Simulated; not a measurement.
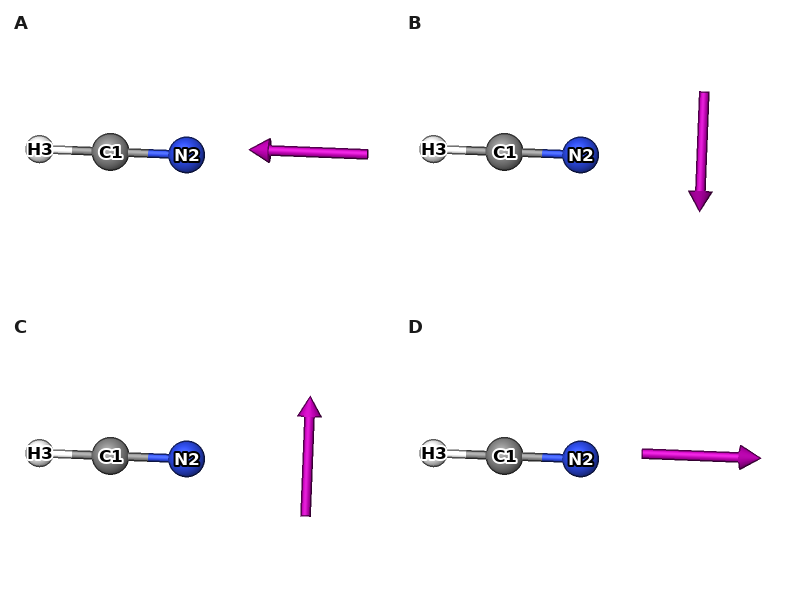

The same molecule four times, each with an arrow. The geometry was computed by an optimisation with PBE0-D4/def2-TZVP. No frequency run is at hand to confirm it as a minimum. Properties computed with RKS PBE0-D4/def2-TZVP.

Which arrow points along the dipole moment, from the negative to the positive end?

A. The dipole moment is 3.03 D; it points from the side of N2 to the side of H3 (the outermost atoms at the two ends).

Cost: the PBE0-D4/def2-TZVP relaxation behind this (3 atoms in its input) took 24 s on one NVIDIA H100 GPU, with 2 threads (processor not recorded). The GPU was shared, so the time is rough. The program was a development build.
